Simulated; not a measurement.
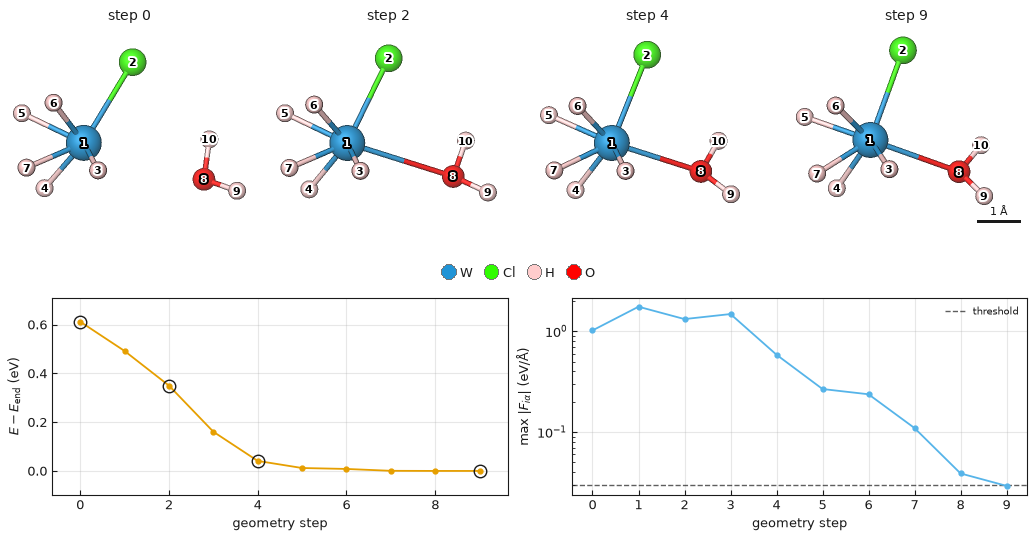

Frames of a relaxation of WH7OCl, marked on the history of the run. Style: ball-and-stick. Shown at a tilt.

The run was meant to prepare an end point of a later path (reaction) calculation, from a guessed geometry; whether the relaxed structure still is that end point isn't judged here.

Level of theory: RHF/def2-SVP. Set-up: no spin polarisation; force threshold 0.03 eV/Å; at most 50 steps.

**What happens along the run?**

The atom that moves furthest after the best rigid fit is H9 (0.75 Å). Largest moves by element: H 0.75 Å, O 0.59 Å, Cl 0.32 Å, W 0.24 Å. Some distances before and after: W1–H9 3.801 → 2.980 Å, W1–O8 3.117 → 2.322 Å, W1–H10 3.206 → 2.873 Å, O8–H10 0.973 → 0.951 Å. New bonds form, among them: W1–O8 (3.12 → 2.32 Å). Bond angles that change, for instance: Cl2–W1–H5 90.8° → 87.1°, Cl2–W1–H7 147.5° → 144.9°, H9–O8–H10 106.6° → 108.9°. Over 9 geometry steps the energy falls by 0.612 eV. The largest force component goes from 1 to 0.029 eV/Å. From step 0 to 2: O8 moves most (0.28 Å), energy −0.262 eV. From step 2 to 4: H9 moves most (0.39 Å), energy −0.309 eV. From step 4 to 9: H9 moves most (0.18 Å), energy −0.041 eV.

```
step  E − E(0), eV  largest force component, eV/Å
   0        0.0000                         1.0185
   1       -0.1202                         1.7506
   2       -0.2622                         1.3197
   3       -0.4513                         1.4804
   4       -0.5711                         0.5847
   5       -0.6002                         0.2672
   6       -0.6040                         0.2371
   7       -0.6117                         0.1096
   8       -0.6122                         0.0389
   9       -0.6122                         0.0293
```

Limits of the set-up: the start holds two separate molecules, 2.6 Å apart at their closest, whose relative position is a soft coordinate and is computed without a dispersion correction; Hartree-Fock leaves out electron correlation.

Time and hardware: the run behind this (10 atoms in its input) took 28 s of wall time on one thread of Arm Neoverse V1, with a peak memory of 0.18 GiB. Launch command: `dft run input.yaml --threads 1 --pin off --max-ram 2048MiB --backend cpu --events-out ev --progress --plain --runs-dir out`. The host was shared with other jobs. The program was a development build.
